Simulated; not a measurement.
# Charge states of P_S in MgS

P on an S site (P_S) in MgS (F4̄3m), in a supercell of 72 atoms, by PBEsol. Formation energies are given with chemical potentials of the pure elements. For S that is the S-rich limit. Other conditions shift all charge states alike, by an amount that depends on the compounds of P too. Each straight piece belongs to one charge state, whose charge is the slope; dots mark the transition levels.

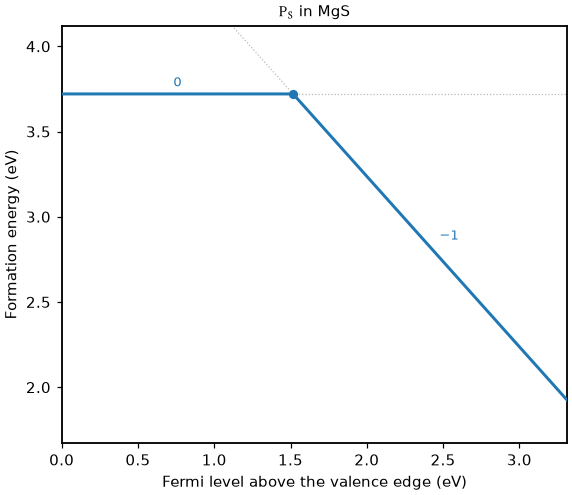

As the Fermi level rises through the gap, the lowest state goes 0 → −1. The transition level is ε(0/−1) = 1.52 eV, counted from the valence edge.

| charge state | formation energy at the valence edge (eV) | at the conduction edge (eV) |
| --- | --- | --- |
| 0 | 3.72 | 3.72 |
| −1 | 5.24 | 1.92 |

Charge states from 0 to −1 were run. The corrections for finite cell size reach 0.43 eV. The gap of 3.32 eV is that of PBEsol, which is as a rule too small; with a hybrid functional levels can move by an eV or more too. P is taken from the pure element. If one of its compounds is more stable under these conditions, the defect costs more, by the same amount in every charge state. The host's structure is taken as given; whether MgS has it at room conditions isn't tested.

Unless a measurement is named, the values are calculated.

Measured cost of this study's runs, whether or not they are used above, all on 4 threads of Arm Neoverse V2, shared host:

| run | level | formula | atoms | charge | k-mesh | cutoff | wall time |
| --- | --- | --- | --- | --- | --- | --- | --- |
| cell relaxation | PBEsol | MgS | 2 | 0 | 9×9×9 | 420 eV | 0.85 s |
| DFPT phonons | PBEsol | MgS | 2 | 0 | 7×7×7 | 420 eV | 8 s |
| SCF | PBEsol | Mg36PS35 | 72 | -1 | 1×1×1 | 420 eV | 35 s |
| SCF | PBEsol, spin-polarised | Mg36PS35 | 72 | 0 | 1×1×1 | 420 eV | 87 s |
| SCF | PBEsol | MgS | 2 | 0 | 3×3×4 | 420 eV | 0.49 s |
| SCF, from a saved state | PBEsol | Mg36PS35 | 72 | -1 | 1×1×1 | 420 eV | 21 s |
| SCF and fields at the nuclei, from a saved state | PBEsol, spin-polarised | Mg36PS35 | 72 | 0 | 1×1×1 | 420 eV | 43 s |
| SCF and bands | PBEsol | MgS | 2 | 0 | 3×3×4 | 420 eV | 2.7 s |
| place-levels (post-processing) | PBEsol | Mg36PS35 | 72 | 0 | – | – | 0.07 s |

Each time is that of one step. Some steps read the files of earlier runs, which need not all be listed here.
